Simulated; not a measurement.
# BHOSi: what the fields show

The calculation's input:

```
crystal:
  periodic: [false, false, false]
  atoms:
    - {symbol: B, position_ang: [0.268971, 0.361899, 0.049743]}
    - {symbol: O, position_ang: [0.052152, 0.509829, 1.379646]}
    - {symbol: Si, position_ang: [1.434392, -0.592661, 1.263228]}
    - {symbol: H, position_ang: [-0.341955, 0.867233, -0.846067]}
basis:
  gaussian: {orbitals: def2-TZVPD}
hamiltonian: {xc: {name: PBE0}}
output: {forces: true, orbitals: {seedname: orbitals}}
```

Launched as:

```sh
dft run input.yaml --threads 1 --pin off --max-ram 2610MiB --events-out events.jsonl --progress --plain --runs-dir runs
```

Geometry: PBE0-D3(BJ)/pcseg-1.

Computed with an electronic-structure code, isolated molecule in a Gaussian basis; Kohn-Sham density functional theory, functional PBE0.

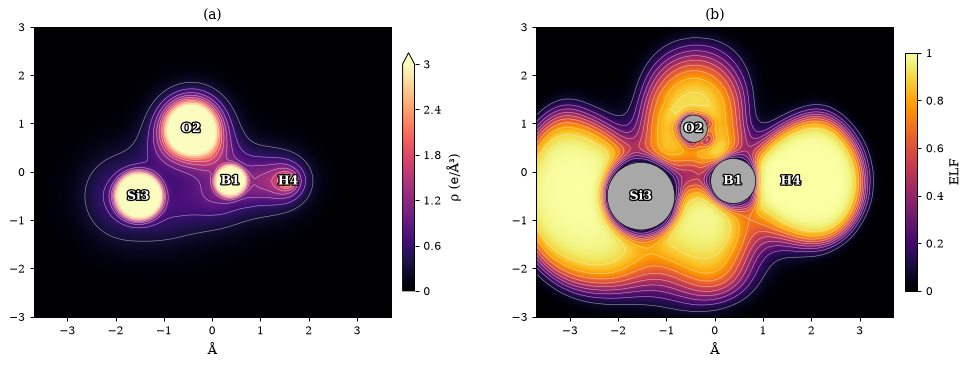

Figure 1. (a) electron density; (b) electron localisation function on the molecular plane. Grey discs cover the atomic cores in the ELF map.

Describe what can be read from this map.

Answer. The section cuts through B, O, Si and H sites.
B–O (1.36 Å): the density is about 2.2 e/Å³ at the midpoint; the ELF peaks at about 0.90 between the atoms (a short, strongly polar bond).
Si–O (1.77 Å): ρ is about 0.91 e/Å³ halfway; the ELF peaks at about 0.85 between the atoms; a polar covalent bond.
Si–B (1.93 Å): the density is about 0.72 e/Å³ at the midpoint; the ELF peaks at about 0.65 between the atoms.
B–H (1.20 Å): the density is about 1.3 e/Å³ at the midpoint; the ELF climbs to about 1 towards the hydrogen, as it does in any bond to H; a covalent bond by its length.
The ELF also peaks beside Si3 and O2, away from the bonds: lone-pair regions.

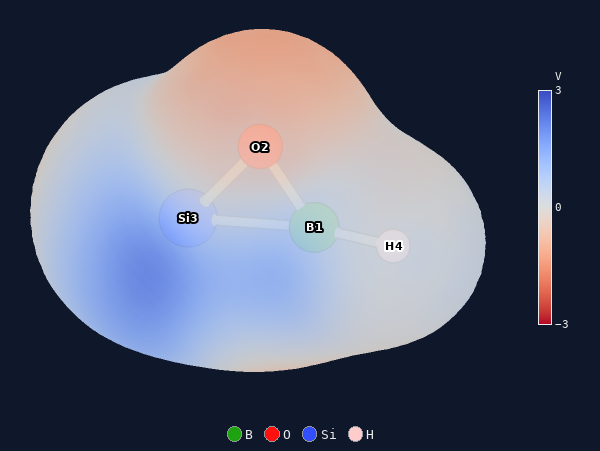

Figure 2. The molecular electrostatic potential painted on the density surface at 0.002 e/bohr³, seen at a tilt; red is negative and blue positive.

Describe the electrostatic potential map.

Answer. The most negative region (about −1.1 V) lies over O2, the most positive (about +2.1 V) over Si3. O2 is a likely acceptor of a hydrogen bond.

How polar is the molecule by this calculation?

Answer. Its dipole moment is 0.99 D.

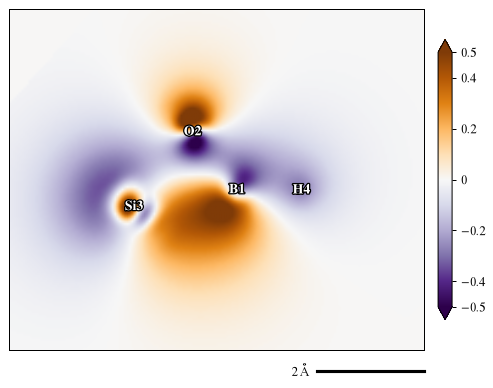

Figure 3. One frontier orbital on the molecular plane (values in Å⁻³ᐟ²; the overall sign is arbitrary).

Which orbital is it: HOMO or LUMO?

Answer. The HOMO, at −6.36 eV. By Hirshfeld shares it lies mainly on Si3 (about 50 %), B1 (about 30 %) and O2 (about 15 %); it is symmetric in the molecular plane (an in-plane orbital: σ, lone-pair or in-plane π type).

Timing: the run behind this (4 atoms in its input) took 6 s on one thread of AMD EPYC (Zen 3). The host was shared, and the program was a development build.
